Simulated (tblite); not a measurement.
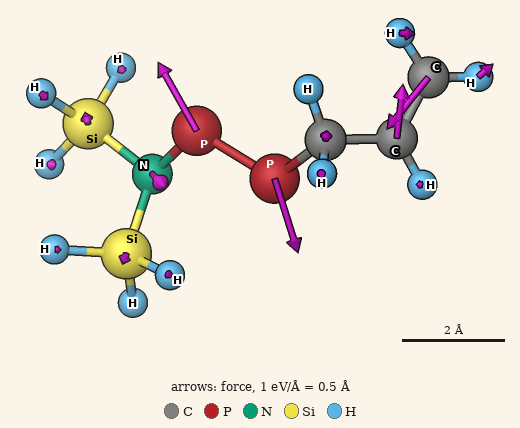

Starting geometry of C$_{3}$H$_{11}$NP$_{2}$Si$_{2}$ with the computed forces as purple arrows. The picture is a ball-and-stick view, seen from a free direction.

Level of theory: GFN2-xTB geometry optimisation, gas phase in tblite. 

> Is this structure relaxed? If not, where do the atoms go?

It isn't relaxed: the largest force vector, on P atoms, is 3.19 eV/Å. The final displacements have little in common with the starting forces (cosine between the two patterns 0.10). The largest moves after the best rigid fit, 1.74 Å, are those of H atoms. Largest moves by element: H 1.74 Å, C 0.95 Å, P 0.83 Å, N 0.62 Å, Si 0.57 Å. Among the contacts that change: P–Si 3.625 → 3.210 Å, N–P 1.793 → 1.695 Å, P–P 1.996 → 2.033 Å, C–C 1.357 → 1.321 Å. Among the angles between lasting bonds that change: C–P–P 122.6° → 96.4°, P–N–Si 108.0° → 122.9°, P–P–N 117.8° → 104.9°. Among other motions, groups turn about C–P by about 30°. Over 147 geometry steps the energy falls by 135.6 kJ/mol. The run took 1.7 s on 1 thread of Arm Neoverse V1, with other jobs on the host.
